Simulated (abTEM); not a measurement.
# Intensity of 001 against tilt in TaS₂

TaS₂, trigonal, space group P3̄m1 (No. 164); a = 3.398 Å and c = 6.731 Å. A beam of 300 keV electrons is tilted in steps through the Bragg condition of 001 (1.0 on the axis, a tilt of 1.46 mrad), in a multislice simulation (abTEM) with the atoms at rest. It is also turned 55 mrad off the zone axis [210], so that at the Bragg condition 81 % or more of the intensity stays in the row of reflections through the direct beam and 001.

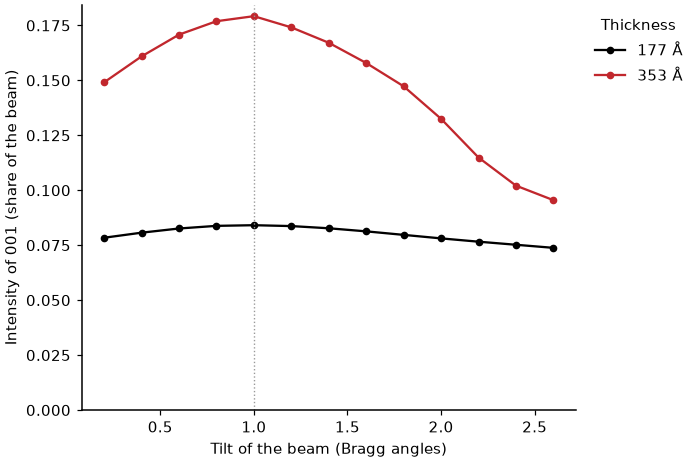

Behind 177 Å the curve is nearly flat, at about 8.4 %. Behind 353 Å the highest value shown is 18 %, at 0.8 and 1.0 Bragg angles. The potential includes the change by bonding. With free atoms alone the curve for 353 Å would differ by up to 5 % of its highest value; such differences let electron diffraction measure bonding.

Measured cost: 23 s on 1 thread of Arm Neoverse V2, shared host (abTEM, rocking curves, TaS2).
